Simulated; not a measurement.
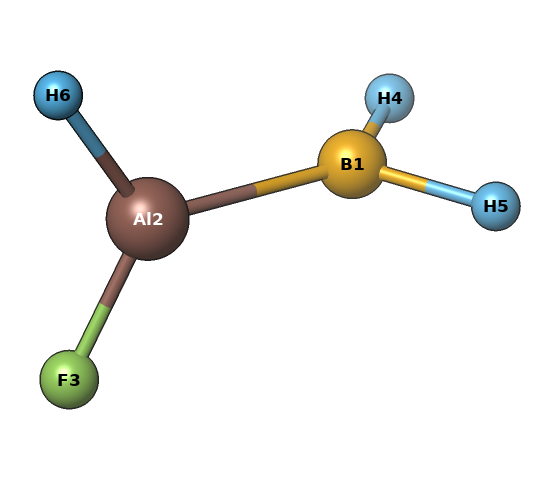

Simulated data, not a measurement (program: the program).

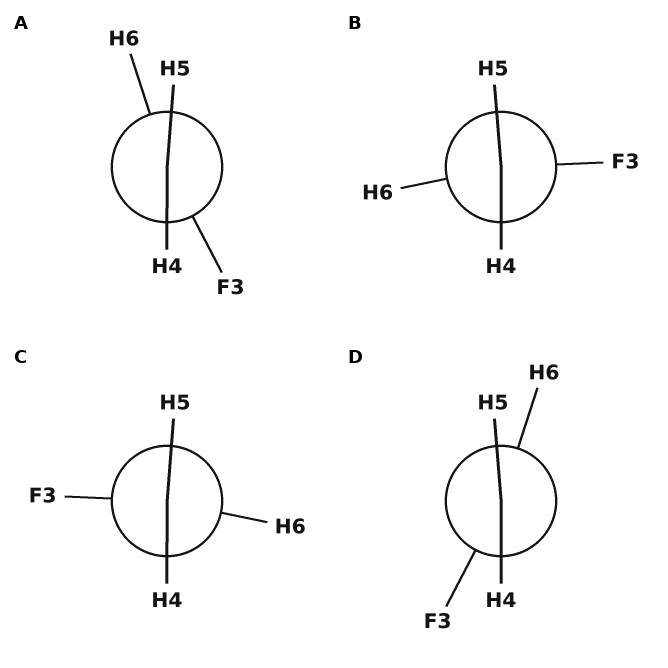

Distant atoms are faded towards the background colour. Bonds that would overlap in a projection are set slightly apart. Geometry: atoms displaced at random (about 0.09 Å) from a stationary point of PBE0-D4.

Which Newman projection shows the view along B1–Al2, with B1 in front?

C. The torsion angle H4–B1–Al2–F3 is 93°, about perpendicular.

Run time: the PBE-D4/def2-TZVPP run behind this (6 atoms in its input) took 1.2 s (wall time) on 2 threads (processor not recorded). The program was a development build.
